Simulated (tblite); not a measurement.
Geometry relaxation of C$_{6}$H$_{18}$GaNO$_{3}$ (part 1 of 2)

System: C$_{6}$H$_{18}$GaNO$_{3}$, SMILES C[O][Ga-]([O]C)([O]C)[N+](C)(C)C.
Method: GFN2-xTB geometry optimisation, gas phase (tblite 0.8.0).

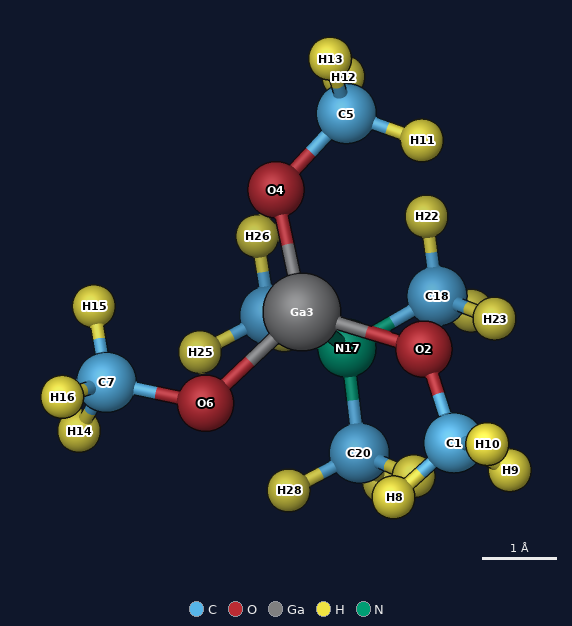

Figure 1. The structure as given in the input (ball-and-stick view, seen at a tilt; atoms are numbered from 1 in the order of the input). Sticks mark near contacts.

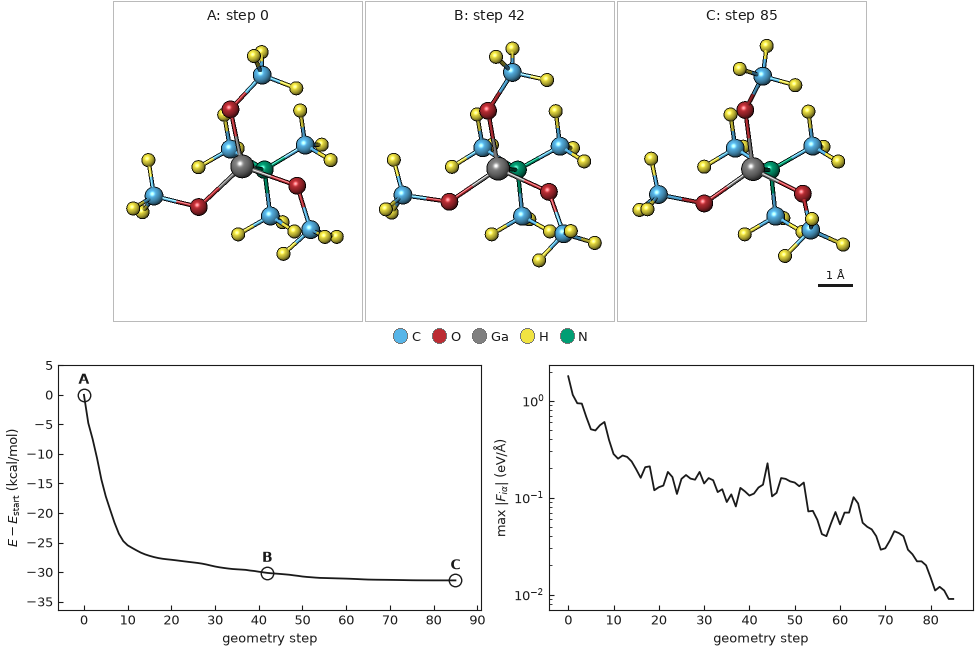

Figure 2. Frames of the relaxation (ball-and-stick view, seen at a tilt) above the curves, on which the letters mark them (steps are counted from 0).

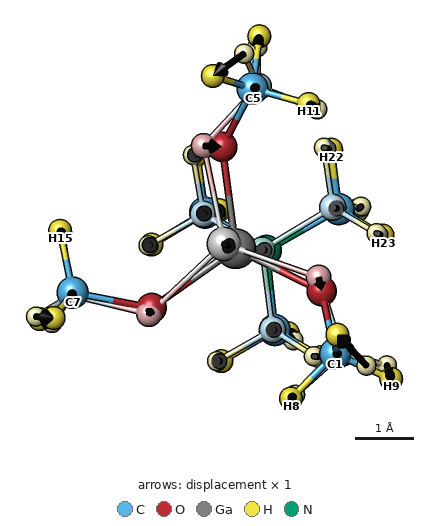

Figure 3. Start (faint) and end (solid) with the displacements as black arrows, at true length (ball-and-stick view, seen at a tilt). The two geometries are laid on each other by the best rigid fit. H9 moves most after the best rigid fit: 1.26 Å. Largest moves by element: H 1.26 Å, C 0.76 Å, N 0.50 Å, Ga 0.38 Å, O 0.35 Å. Distances before and after: Ga3–N17 2.030 → 2.159 Å, Ga3–O4 1.739 → 1.785 Å, C1–O2 1.374 → 1.411 Å, C18–H21 1.128 → 1.096 Å. Among the angles that change: O2–Ga3–N17 82.8° → 97.9°, Ga3–O4–C5 125.0° → 134.8°, Ga3–O6–C7 123.8° → 132.9°. After 85 geometry steps the energy has fallen by 31.4 kcal/mol. The largest force component goes from 1.8 to 0.009 eV/Å. (Atoms are counted from 1 in the order of the input.)

The input and output of the run follow.

### The input
```
{"job": {"kind": "relax", "xc": "GFN2-xTB", "basis": "xTB"}, "charge": 0, "multiplicity": 1}
C     -0.663700     2.725000    -0.015600
O      0.284500     1.740900     0.128600
Ga     0.011800    -0.015300     0.015300
O      1.326100    -1.135800     0.222400
C      2.650000    -0.777300     0.536000
O     -1.647200    -0.602200    -0.354400
C     -1.973700    -1.947300    -0.532900
H     -1.670000     2.338200    -0.238100
H     -0.750300     3.322700     0.912400
H     -0.395800     3.408100    -0.823400
H      2.764000     0.307100     0.687900
H      2.993400    -1.307200     1.429100
H      3.303900    -1.058600    -0.294000
H     -2.798400    -2.219700     0.144100
H     -1.143400    -2.625300    -0.317800
H     -2.318600    -2.123300    -1.537600
N     -0.354700     0.171300     2.003700
C      0.771900     0.856600     2.544100
C     -0.470800    -1.172600     2.514400
C     -1.573200     0.911300     2.137700
H      0.689200     1.043700     3.653200
H      1.698200     0.308200     2.356900
H      0.889500     1.869000     2.090200
H     -0.675000    -1.231300     3.598800
H     -1.292200    -1.696600     2.005700
H      0.438300    -1.741000     2.316400
H     -1.882500     1.078500     3.187800
H     -2.405500     0.378700     1.627700
H     -1.477100     1.897600     1.647800
```

The first line tells a small driver script what to run in tblite; the rest is the geometry in Å.

Command:
```bash
OMP_NUM_THREADS=1 python <driver script> task.json out
```

### The program's output
```
step      E/eV     max force
  0   -1044.13083    2.419
  1   -1044.33840    1.226
  2   -1044.45676    1.013
  3   -1044.59596    1.018
  4   -1044.75320    0.884
  5   -1044.87607    0.551
  6   -1044.97407    0.506
  7   -1045.06960    0.568
  8   -1045.15032    0.626
  9   -1045.20424    0.445
 10   -1045.23517    0.366
 11   -1045.25403    0.360
 12   -1045.27188    0.309
 13   -1045.28868    0.278
 14   -1045.30190    0.259
 15   -1045.31238    0.226
 16   -1045.32132    0.201
 17   -1045.32859    0.218
 18   -1045.33400    0.230
 19   -1045.33785    0.167
 20   -1045.34124    0.128
 21   -1045.34503    0.167
 22   -1045.34911    0.197
 23   -1045.35315    0.164
 24   -1045.35702    0.111
 25   -1045.36081    0.169
 26   -1045.36475    0.192
 27   -1045.36954    0.213
 28   -1045.37590    0.166
 29   -1045.38350    0.189
 30   -1045.39076    0.156
 31   -1045.39660    0.175
 32   -1045.40133    0.167
 33   -1045.40563    0.129
 34   -1045.40911    0.133
 35   -1045.41131    0.109
 36   -1045.41328    0.120
 37   -1045.41541    0.098
 38   -1045.42032    0.143
 39   -1045.42372    0.145
 40   -1045.42899    0.131
 41   -1045.43343    0.153
 42   -1045.43779    0.141
 43   -1045.44081    0.148
 44   -1045.44304    0.274
 45   -1045.44564    0.126
 46   -1045.44837    0.112
 47   -1045.45126    0.161
 48   -1045.45558    0.163
 49   -1045.45946    0.154
 50   -1045.46419    0.145
 51   -1045.46730    0.133
 52   -1045.46971    0.146
 53   -1045.47226    0.075
 54   -1045.47433    0.075
 55   -1045.47517    0.060
 56   -1045.47611    0.047
 57   -1045.47700    0.054
 58   -1045.47796    0.057
 59   -1045.47881    0.073
 60   -1045.47972    0.055
 61   -1045.48085    0.071
 62   -1045.48224    0.076
 63   -1045.48371    0.103
 64   -1045.48529    0.089
 65   -1045.48658    0.061
 66   -1045.48724    0.061
 67   -1045.48778    0.050
 68   -1045.48814    0.042
 69   -1045.48851    0.040
 70   -1045.48891    0.038
 71   -1045.48937    0.038
 72   -1045.48987    0.049
 73   -1045.49042    0.049
 74   -1045.49102    0.049
 75   -1045.49156    0.037
 76   -1045.49190    0.031
 77   -1045.49208    0.024
 78   -1045.49223    0.023
 79   -1045.49235    0.022
 80   -1045.49244    0.016
 81   -1045.49249    0.014
 82   -1045.49253    0.016
 83   -1045.49257    0.015
 84   -1045.49261    0.012
 85   -1045.49265    0.010
```

### Trajectory as extended XYZ (Å, eV, eV/Å), 17 of the 86 frames kept, from step=0 to step=85
```
29
Properties=species:S:1:pos:R:3:forces:R:3 step=0 energy=-1044.13083
C    -0.6637    2.7250   -0.0156   -0.7670   0.9810  -0.5450
O     0.2845    1.7409    0.1286    0.5990   0.0440  -1.2380
Ga    0.0118   -0.0153    0.0153   -0.5810   0.2470  -0.3190
O     1.3261   -1.1358    0.2224    0.5190  -0.3690  -0.3160
C     2.6500   -0.7773    0.5360    0.4850   0.2730  -0.4780
O    -1.6472   -0.6022   -0.3544    0.3550   0.2170  -0.3350
C    -1.9737   -1.9473   -0.5329   -0.2250  -0.5890   0.3300
H    -1.6700    2.3382   -0.2381    0.1440   0.0600  -0.1760
H    -0.7503    3.3227    0.9124    0.2720   0.1270  -0.2610
H    -0.3958    3.4081   -0.8234    0.1260   0.1900  -0.1900
H     2.7640    0.3071    0.6879    0.0780  -0.2580  -0.0810
H     2.9934   -1.3072    1.4291   -0.1230  -0.0730   0.0490
H     3.3039   -1.0586   -0.2940    0.0900  -0.0800  -0.0510
H    -2.7984   -2.2197    0.1441    0.0270   0.1380   0.0150
H    -1.1434   -2.6253   -0.3178    0.0600   0.0060  -0.0740
H    -2.3186   -2.1233   -1.5376   -0.1120  -0.0770  -0.6020
N    -0.3547    0.1713    2.0037   -0.1980  -0.6990   0.2850
C     0.7719    0.8566    2.5441    0.8380   1.3980   1.7870
C    -0.4708   -1.1726    2.5144   -0.4640  -0.7750   0.8110
C    -1.5732    0.9113    2.1377   -1.3980   0.6370   0.4530
H     0.6892    1.0437    3.6532   -0.1050  -0.3750  -0.5760
H     1.6982    0.3082    2.3569   -0.3790   0.0710   0.2130
H     0.8895    1.8690    2.0902   -0.1230  -0.8570   0.3190
H    -0.6750   -1.2313    3.5988    0.0520   0.2930  -0.1100
H    -1.2922   -1.6966    2.0057    0.1910   0.2390   0.0940
H     0.4383   -1.7410    2.3164    0.0000   0.1380  -0.0130
H    -1.8825    1.0785    3.1878    0.2640  -0.1690  -0.0990
H    -2.4055    0.3787    1.6277    0.5610   0.2290   0.2890
H    -1.4771    1.8976    1.6478   -0.1840  -0.9660   0.8200
29
Properties=species:S:1:pos:R:3:forces:R:3 step=5 energy=-1044.87607
C    -0.6853    2.8139   -0.1177    0.4130  -0.2620  -0.2410
O     0.3254    1.8120   -0.1465   -0.2640  -0.2430   0.0730
Ga   -0.0188    0.0214   -0.0202    0.5070  -0.0210   0.0880
O     1.3868   -1.1594    0.1299   -0.2650   0.4510  -0.1730
C     2.7062   -0.7840    0.4812   -0.2120  -0.0770  -0.0820
O    -1.6200   -0.6310   -0.4460   -0.0080   0.0800  -0.0650
C    -1.9931   -1.9923   -0.5612    0.1260   0.1910  -0.0770
H    -1.6705    2.3665   -0.2947    0.1060   0.3890  -0.1550
H    -0.6902    3.3562    0.8483    0.1230  -0.1570  -0.3290
H    -0.3914    3.5033   -0.9052   -0.3780   0.3110  -0.1440
H     2.7945    0.2911    0.6598    0.1410  -0.0460  -0.1910
H     2.9756   -1.3093    1.4085    0.1110  -0.0550  -0.1700
H     3.3695   -1.0812   -0.3337    0.1470   0.0170   0.1030
H    -2.8090   -2.1944    0.1546    0.1480  -0.0010  -0.2890
H    -1.1391   -2.6381   -0.3359   -0.2010  -0.1350  -0.1110
H    -2.3293   -2.1486   -1.5928   -0.0650  -0.2290   0.1990
N    -0.3745    0.1547    2.1121    0.0120  -0.0320  -0.4370
C     0.7590    0.8751    2.6749   -0.1950  -0.2480  -0.1640
C    -0.4916   -1.2097    2.5987    0.0740   0.2980  -0.0860
C    -1.6248    0.8771    2.2485    0.1710   0.0870   0.0040
H     0.6606    1.0135    3.7486   -0.0160   0.1400   0.1980
H     1.6540    0.3158    2.4364    0.1370  -0.2090   0.3220
H     0.8697    1.8108    2.1339   -0.1510   0.2230   0.2810
H    -0.6859   -1.2016    3.6743   -0.0070  -0.2880   0.0310
H    -1.2946   -1.6830    2.0301   -0.0150  -0.0470   0.3560
H     0.4312   -1.7283    2.3374   -0.0510  -0.0900   0.3060
H    -1.8882    1.0496    3.2874   -0.2670  -0.2500   0.2990
H    -2.3899    0.3713    1.6643   -0.1660  -0.2190   0.3680
H    -1.5076    1.8317    1.7715    0.0460   0.4220   0.0840
29
Properties=species:S:1:pos:R:3:forces:R:3 step=11 energy=-1045.25403
C    -0.6391    2.8632   -0.2860   -0.0430  -0.0840   0.0530
O     0.3057    1.8131   -0.3965   -0.1280   0.0910   0.0650
Ga    0.0208    0.0591   -0.0646   -0.0840  -0.0120  -0.0450
O     1.4127   -1.0718   -0.0053    0.0070   0.0470  -0.0010
C     2.7333   -0.7915    0.4054    0.0500   0.0480   0.0060
O    -1.5585   -0.6357   -0.5483   -0.0030  -0.1840  -0.0300
C    -1.9755   -1.9872   -0.6126   -0.0040  -0.0640  -0.0310
H    -1.6557    2.4992   -0.4119   -0.1840  -0.0250  -0.0830
H    -0.5705    3.3408    0.6976    0.0970   0.0320   0.0560
H    -0.4649    3.6437   -1.0322    0.2520  -0.2050  -0.1550
H     2.8757    0.2728    0.5781    0.1420   0.1420   0.0280
H     2.9672   -1.3351    1.3298   -0.0910  -0.0260  -0.0080
H     3.4488   -1.1098   -0.3543   -0.0640  -0.0800  -0.1750
H    -2.7915   -2.1606    0.0990   -0.0030   0.1150   0.0540
H    -1.1725   -2.6899   -0.3835    0.0730   0.0340  -0.0050
H    -2.3569   -2.2251   -1.6108    0.0680   0.1660  -0.0510
N    -0.3936    0.1539    2.1690    0.0320  -0.0470  -0.0300
C     0.7281    0.8545    2.7779   -0.1210  -0.0870  -0.1000
C    -0.5018   -1.2064    2.6700    0.0100   0.0110  -0.0110
C    -1.6486    0.8692    2.3627    0.1590  -0.1420  -0.0010
H     0.6022    1.0072    3.8500   -0.1540   0.0030   0.1890
H     1.6338    0.2752    2.6115    0.0290   0.0550  -0.0010
H     0.8206    1.8142    2.2782    0.1610   0.1430   0.0340
H    -0.6914   -1.2346    3.7458    0.0000   0.0630   0.1290
H    -1.3184   -1.7003    2.1507   -0.0480  -0.0880  -0.0120
H     0.4184   -1.7440    2.4487    0.0110  -0.0240  -0.0010
H    -1.9342    0.9356    3.4161    0.0810  -0.0010   0.1240
H    -2.4197    0.3285    1.8199   -0.1260   0.0840  -0.0690
H    -1.5455    1.8650    1.9420   -0.1190   0.0340   0.0690
29
Properties=species:S:1:pos:R:3:forces:R:3 step=16 energy=-1045.32132
C    -0.6475    2.8711   -0.3309    0.0270  -0.0040  -0.0420
O     0.2666    1.8032   -0.4408   -0.0060  -0.1600   0.0580
Ga    0.0159    0.0662   -0.0906   -0.0840  -0.0220   0.0670
O     1.4251   -1.0167   -0.0421    0.0390   0.0410   0.0090
C     2.7527   -0.7765    0.3742   -0.0020  -0.0020  -0.0410
O    -1.5320   -0.6610   -0.5849    0.0670   0.1370   0.0150
C    -1.9688   -2.0010   -0.6313    0.0220   0.0740  -0.0030
H    -1.6849    2.5465   -0.4633    0.0800   0.0660   0.0760
H    -0.5203    3.3442    0.6517   -0.1580   0.0870  -0.0880
H    -0.4184    3.6122   -1.1041    0.0560  -0.0580  -0.0100
H     2.9452    0.2862    0.5560    0.0470  -0.1170  -0.0310
H     2.9424   -1.3437    1.2953    0.0450   0.0610  -0.0350
H     3.4419   -1.1340   -0.3981   -0.0450   0.0320  -0.0030
H    -2.7846   -2.1262    0.0913    0.0150  -0.0820  -0.0320
H    -1.1663   -2.7046   -0.4004   -0.0510  -0.0320  -0.0120
H    -2.3496   -2.2086   -1.6344   -0.0100  -0.0500  -0.0170
N    -0.3968    0.1450    2.1741   -0.0560   0.0610   0.1300
C     0.7080    0.8519    2.8123    0.0360   0.0560   0.0880
C    -0.5061   -1.2133    2.6969    0.0090   0.0080   0.0100
C    -1.6513    0.8516    2.4010   -0.1190   0.0550   0.0380
H     0.5374    0.9972    3.8906   -0.0400  -0.0760  -0.1220
H     1.6276    0.2829    2.6696   -0.0650   0.0300   0.0390
H     0.8439    1.8317    2.3450   -0.0740  -0.1310   0.0090
H    -0.6887   -1.2239    3.7813    0.0240   0.0860  -0.0870
H    -1.3279   -1.7254    2.1947    0.0570   0.0430   0.0190
H     0.4137   -1.7572    2.4853   -0.0070   0.0090  -0.0220
H    -1.9115    0.8896    3.4690    0.0780  -0.0440  -0.0550
H    -2.4514    0.3447    1.8587    0.0560   0.0100   0.0110
H    -1.5854    1.8712    2.0201    0.0600  -0.0780   0.0310
29
Properties=species:S:1:pos:R:3:forces:R:3 step=21 energy=-1045.34503
C    -0.6406    2.8676   -0.3513   -0.0270   0.0510   0.0020
O     0.2445    1.7744   -0.4248    0.0090   0.0730   0.1080
Ga   -0.0007    0.0595   -0.0684    0.1220  -0.0020   0.1140
O     1.4288   -0.9883   -0.0516   -0.0290  -0.0080   0.0320
C     2.7609   -0.7738    0.3558   -0.0020  -0.0100  -0.0190
O    -1.5205   -0.6556   -0.5941   -0.1070  -0.0560  -0.0060
C    -1.9635   -1.9923   -0.6423   -0.0420  -0.0860  -0.0130
H    -1.6859    2.5747   -0.4695   -0.0060  -0.0230  -0.0850
H    -0.5382    3.3724    0.6171    0.0410   0.0600  -0.0140
H    -0.3782    3.5778   -1.1400    0.0030  -0.0120  -0.0400
H     2.9866    0.2784    0.5400   -0.0100   0.0310  -0.0440
H     2.9481   -1.3371    1.2778    0.0600  -0.0270  -0.0170
H     3.4307   -1.1407   -0.4255    0.0250  -0.0270  -0.0190
H    -2.7775   -2.1302    0.0789   -0.0370   0.0030  -0.0090
H    -1.1746   -2.7109   -0.4112    0.0440   0.0190  -0.0200
H    -2.3453   -2.2068   -1.6440   -0.0070   0.0160  -0.0280
N    -0.4039    0.1482    2.1845    0.0280  -0.0430  -0.1330
C     0.6957    0.8511    2.8310   -0.0250  -0.0230  -0.0130
C    -0.5031   -1.2088    2.7040   -0.0070  -0.0010   0.0000
C    -1.6588    0.8486    2.4197    0.0480  -0.0110  -0.0040
H     0.5008    0.9797    3.9002    0.0130   0.0320   0.0840
H     1.6158    0.2863    2.6984    0.0090  -0.0400   0.0120
H     0.8344    1.8249    2.3639   -0.0520   0.0360  -0.0040
H    -0.6813   -1.1987    3.7850    0.0110  -0.0340   0.0510
H    -1.3239   -1.7259    2.2102   -0.0230   0.0110  -0.0080
H     0.4142   -1.7557    2.4902    0.0170   0.0390  -0.0070
H    -1.8937    0.8652    3.4893   -0.0800   0.0130   0.0480
H    -2.4575    0.3505    1.8714    0.0010  -0.0170   0.0220
H    -1.5848    1.8689    2.0516    0.0220   0.0370   0.0110
29
Properties=species:S:1:pos:R:3:forces:R:3 step=27 energy=-1045.36954
C    -0.6414    2.8808   -0.3643    0.0670  -0.0240  -0.0200
O     0.2299    1.7735   -0.3073    0.0190   0.0640   0.0220
Ga   -0.0063    0.0498   -0.0027   -0.1570   0.0200  -0.1420
O     1.4294   -0.9759   -0.0254   -0.0160  -0.0820   0.0220
C     2.7772   -0.7750    0.3308    0.0250  -0.0240   0.0020
O    -1.5368   -0.6623   -0.5794    0.0740  -0.0420   0.0780
C    -1.9718   -2.0059   -0.6575    0.0360   0.0860  -0.0080
H    -1.6841    2.5908   -0.5169    0.0400   0.0080   0.0180
H    -0.5549    3.4499    0.5706   -0.0780   0.0590  -0.0730
H    -0.3308    3.5214   -1.1946   -0.0020   0.0150  -0.0110
H     3.0194    0.2760    0.4960    0.0010   0.0330  -0.0150
H     2.9944   -1.3379    1.2459    0.0410   0.0030   0.0350
H     3.4185   -1.1590   -0.4656    0.0030  -0.0110  -0.0790
H    -2.7936   -2.1519    0.0572    0.0650  -0.0610  -0.0730
H    -1.1654   -2.7109   -0.4348   -0.1070   0.0010  -0.0290
H    -2.3456   -2.1994   -1.6695    0.0350   0.0120   0.0710
N    -0.4085    0.1453    2.1849   -0.0180   0.0000   0.1210
C     0.6804    0.8474    2.8463   -0.0070   0.0030   0.0110
C    -0.5014   -1.2074    2.7076    0.0020  -0.0300   0.0310
C    -1.6580    0.8485    2.4328   -0.0080  -0.0170   0.0190
H     0.4703    0.9728    3.9134    0.0180   0.0120   0.0750
H     1.6029    0.2825    2.7263    0.0230   0.0370  -0.0260
H     0.8012    1.8242    2.3837    0.0730   0.0480  -0.0160
H    -0.6635   -1.1904    3.7910   -0.0180  -0.0690   0.0460
H    -1.3266   -1.7242    2.2219   -0.0100  -0.0430   0.0020
H     0.4220   -1.7398    2.4855   -0.0080  -0.0510  -0.0130
H    -1.8991    0.8489    3.5018   -0.0150   0.0240   0.0400
H    -2.4595    0.3570    1.8854   -0.0380   0.0180  -0.0660
H    -1.5699    1.8745    2.0829   -0.0420   0.0100  -0.0220
29
Properties=species:S:1:pos:R:3:forces:R:3 step=32 energy=-1045.40133
C    -0.6222    2.9159   -0.4216   -0.0260   0.0240  -0.0450
O     0.2122    1.8089   -0.1671   -0.0140   0.0060  -0.0630
Ga   -0.0248    0.0571    0.0239    0.1510   0.0320   0.0630
O     1.4329   -0.9718    0.0144    0.0130   0.0050   0.0250
C     2.8096   -0.7861    0.2740   -0.0380   0.0240   0.0000
O    -1.5353   -0.6826   -0.5448   -0.0330   0.0700   0.0170
C    -1.9732   -2.0151   -0.6890    0.0190  -0.0320   0.0050
H    -1.6596    2.6316   -0.6075   -0.0250  -0.0390   0.0550
H    -0.5859    3.5935    0.4415   -0.0290  -0.0170  -0.0400
H    -0.2645    3.4589   -1.3018    0.0960  -0.0360  -0.0020
H     3.0736    0.2665    0.4046   -0.0210  -0.0280  -0.0190
H     3.0804   -1.3329    1.1873   -0.0160   0.0350  -0.0400
H     3.4020   -1.1923   -0.5551   -0.1370   0.0270   0.0130
H    -2.8035   -2.2009    0.0008   -0.0080   0.0100   0.0530
H    -1.1796   -2.7329   -0.4867    0.0560  -0.0800   0.0190
H    -2.3369   -2.1810   -1.7059    0.0270   0.0920  -0.0820
N    -0.4276    0.1395    2.2390    0.0250   0.0080   0.0160
C     0.6538    0.8498    2.9063    0.0420   0.0280   0.0140
C    -0.5037   -1.2220    2.7462   -0.0130  -0.0110   0.0010
C    -1.6803    0.8397    2.4847    0.0100   0.0180  -0.0150
H     0.4334    0.9717    3.9758    0.0830   0.0000  -0.0550
H     1.5852    0.2992    2.7817   -0.0180  -0.0250   0.0290
H     0.7832    1.8273    2.4418   -0.0370  -0.0070   0.0290
H    -0.6472   -1.2278    3.8344    0.0010  -0.0450  -0.0270
H    -1.3308   -1.7425    2.2653   -0.0150   0.0080   0.0160
H     0.4188   -1.7434    2.4909   -0.0210  -0.0230   0.0370
H    -1.9247    0.8250    3.5559   -0.0810  -0.0120  -0.0940
H    -2.4771    0.3761    1.9011    0.0290  -0.0130   0.0920
H    -1.5797    1.8736    2.1559   -0.0180  -0.0160  -0.0010
```

Run time: the GFN2-xTB geometry optimisation behind this (29 atoms in its input) took 2 s (wall time) on one thread of AMD EPYC 9R45. The host was shared, so the time is rough.
